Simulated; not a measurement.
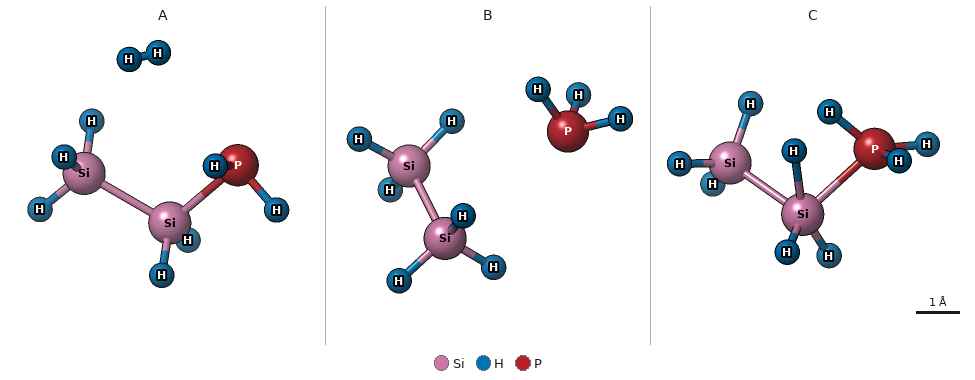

Three geometries of Si2PH9: a saddle point and the two minima that it joins, in shuffled order. The picture is a ball-and-stick view, seen at a tilt. Sticks join atoms that are closer than about 1.2 times the sum of their covalent radii (a little more with hydrogen).

Stationary points at PBE0-D4/def2-TZVP, single-point energies with CAM-B3LYP-D4, wB97M-V, CCSD(T)/CBS, r2SCAN0-D4 (def2-TZVPP where no basis is named). The energies are electronic, without zero-point or thermal terms, and both ends are the minima reached downhill from the saddle, with any fragments still in contact. CCSD(T)/CBS stands for a frozen-core estimate: MP2 correlation extrapolated from def2-TZVPP and def2-QZVPP, CCSD(T) minus MP2 from the smaller set.

### Which frame is the transition state, what reaction does it lead through, and what barrier is to be expected?

Frame C is the saddle point. Counted by bonded pieces, B holds PH₃ + Si₂H₆ and A holds H₂ + Si₂PH₇. From B over the saddle to A, bonds form: P–Si (3.85 → 2.30 → 2.26 Å), H–H (3.54 → 1.32 → 0.75 Å). Bonds break: H–Si (1.49 → 1.89 → 4.50 Å), H–P (1.42 → 1.50 → 3.41 Å). The saddle has one imaginary mode, 1372i cm⁻¹. With CAM-B3LYP-D4 the barrier is 63.1 kcal/mol from B and 60.3 kcal/mol from A, and A lies 2.8 kcal/mol above B.

```
       level  barrier from B (kcal/mol)  barrier from A (kcal/mol)  A less B (kcal/mol)
CAM-B3LYP-D4                       63.1                       60.3                  2.8
     wB97M-V                       61.5                       60.0                  1.6
 CCSD(T)/CBS                       60.6                       60.2                  0.4
  r2SCAN0-D4                       56.6                       56.4                  0.1
```

Against CCSD(T)/CBS, wB97M-V comes closest on the barrier from B (+0.9 kcal/mol) and r2SCAN0-D4 misses most (−4.0 kcal/mol).

Limits of the set-up: the start holds two separate molecules, 3.1 Å apart at their closest, whose relative position is a soft coordinate.

Wall times with 12 atoms in the input, where recorded: CAM-B3LYP-D4/def2-TZVPP (3 runs), 2.8 to 3.2 s each; r2SCAN0-D4/def2-TZVPP (3 runs), 3.2 to 3.7 s each; wB97M-V/def2-TZVPP (3 runs), 6.5 to 8.5 s each; PBE0-D4/def2-TZVP vibrational analysis (3 runs), 2 to 2.4 min each. They ran on 4 threads of Intel Xeon Platinum 8259CL. Launch command: `dft run in.yaml --threads 4 --pin off --events-out ev --progress --plain --max-ram 9574MiB`. Each time covers all that its run computed. The hosts were shared, and the program was a development build.
